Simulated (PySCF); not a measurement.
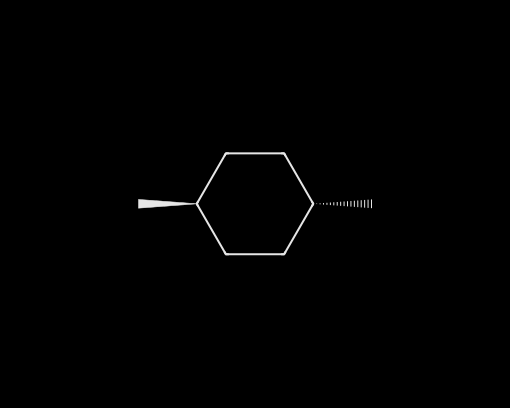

Structural formula above. Computed geometry: PBE0-D3(BJ)/def2-SVP optimisation. No frequency run is at hand to confirm it as a minimum.

Describe the 3D structure.

Formula C8H16. Its SMILES string is `C[C@H]1CC[C@H](C)CC1`. Independent rings (smallest set): 1 of 6 members. This geometry has C2h symmetry. Coordination: 8 C tetrahedral.

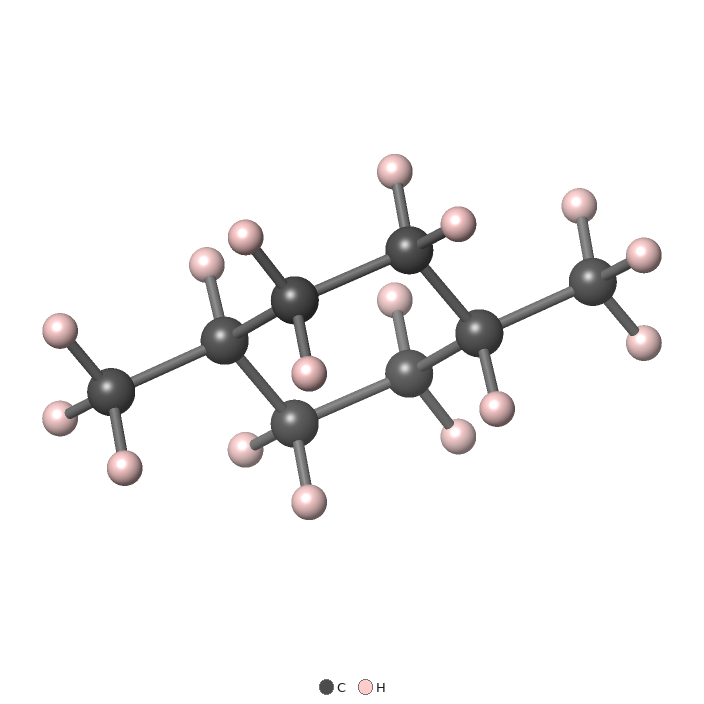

The PBE0-D3(BJ)/def2-SVP geometry optimisation behind this (24 atoms in its input) took 70 s of wall time on one thread (processor not recorded).
